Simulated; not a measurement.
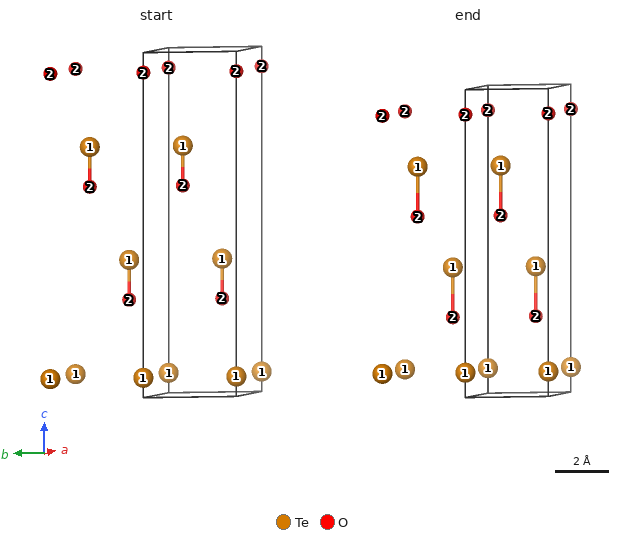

The structure of crystalline TeO (a generated structure, set up in R3m) (coarse preliminary run) before (left) and after (right) a relaxation, at one scale.

The picture is a ball-and-stick view of the conventional cell (3 times the calculation's cell), repeated 1 × 2 × 1 with one cell outlined, seen from a free direction. Lengths and directions refer to the drawn axes.

All numbers below come from DFT PBEsol, scalar-relativistic, plane waves, PAW. (plane-wave cutoff 420 eV; k-point mesh 6 × 6 × 6; occupations gaussian; smearing width 0.1 eV; no spin polarisation; cell and atoms relaxed; force threshold 0.05 eV/Å; at most 80 steps)

Question: Summarise the run.

Answer: Over 7 accepted moves (9 points after the start) the energy falls by 1805 meV per atom. The largest force component goes from 26 to 0.00064 eV/Å. The pressure goes from 37.69 to −0.04 GPa. At 2 points the geometry stayed and the basis and grid were re-selected for the new cell (energy shift of 3.7 meV per atom at most each time). The largest moves relative to the cell, 0.27 Å, are those of Te1 and O2. Te1 goes along +c. By element the largest moves are Te 0.27 Å, O 0.27 Å. The volume changes by −29.0 %, with a = b 3.650 → 3.256 Å (−10.8 %), c 13.112 → 11.698 Å (−10.8 %). Some distances before and after: Te1–O2 3.551 → 2.749 Å, Te1–Te1 3.650 → 3.256 Å, Te1–O2 (another image) 1.513 → 1.894 Å. The space group stays R3m (No. 160). Cost: 14 s on 1 thread of Intel(R) Xeon(R) 6975P-C (Granite Rapids) (shared host), peak memory 0.41 GiB.
